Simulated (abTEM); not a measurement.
# How BaZrO₃ diffracts electrons along [001]

BaZrO₃ in the cubic space group Pm3̄m; a = 4.224 Å. A parallel beam of 300 keV electrons enters along [001]; the intensities behind ever thicker crystals come from a multislice simulation (abTEM), averaged over 3 snapshots of vibrating atoms. Each diffracted beam stands for itself alone; its equivalents by symmetry are as strong.

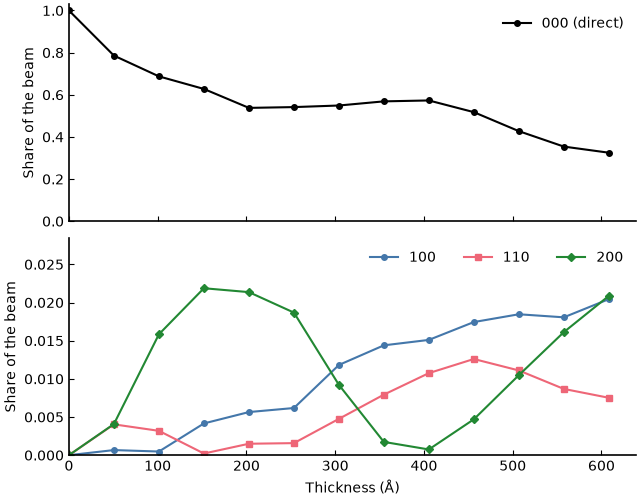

The direct beam weakens to 33 % at 608 Å. The strongest diffracted beam, 200, reaches 2.2 % at 152 Å. The potential includes the change by bonding. With free atoms instead, the largest difference among the thicknesses shown is on 000 at 608 Å: 36.1 instead of 32.5 %. The points lie 51 Å apart, so quicker swings would not show.

Measured cost: 32 s on 1 thread of Arm Neoverse V2, shared host (abTEM, diffraction pattern, BaZrO3).
